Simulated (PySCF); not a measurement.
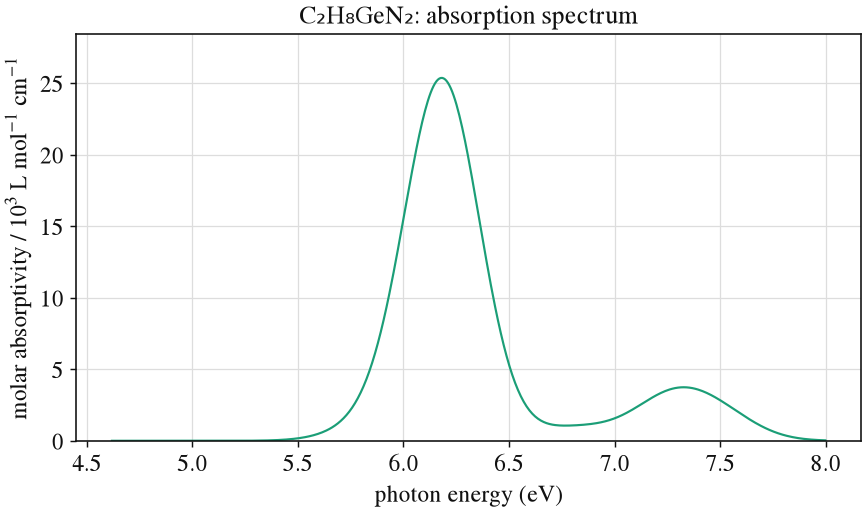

Computed absorption of C₂H₈GeN₂, SMILES C/C=N\[NH][GeH3], singlet. Vertical TDDFT excitations, ωB97X-D/def2-SVPD in PySCF, at a GFN2-xTB geometry (no frequency check), gas phase. Only the first 8 singlet excitations are included; each is broadened by a Gaussian of 1/e half-width 0.25 eV.

**Where is the maximum of the broadened curve, and how high is it?**

At about 6.2 eV (201 nm), with ε near 25000 L mol⁻¹ cm⁻¹.

**List the transitions behind the spectrum.**

| state | E (eV) | λ (nm) | f | main character |
| --- | --- | --- | --- | --- |
| S1 | 5.82 | 213 | 0.011 | HOMO → LUMO (81 %) |
| S2 | 5.97 | 208 | 0.010 | HOMO−1 → LUMO+1 (66 %) |
| S3 | 6.19 | 200 | 0.385 | HOMO → LUMO+1 (69 %) |
| S4 | 6.79 | 183 | 0.013 | HOMO → LUMO+2 (58 %) |
| S5 | 7.07 | 175 | 0.005 | HOMO → LUMO+3 (88 %) |
| S6 | 7.27 | 171 | 0.023 | HOMO−1 → LUMO (72 %) |
| S7 | 7.28 | 170 | 0.019 | HOMO → LUMO+4 (79 %) |
| S8 | 7.50 | 165 | 0.025 | HOMO → LUMO+5 (88 %) |

Caveats: the tight-binding geometry is rougher than a DFT one and adds to the error; one conformer of a flexible molecule; core orbitals are frozen in the response.

The TDDFT wB97X-D/def2-SVPD run behind this (13 atoms in its input) took 28 s on one thread of Arm Neoverse V1, with a peak memory of 0.73 GiB. The host was shared with other jobs.
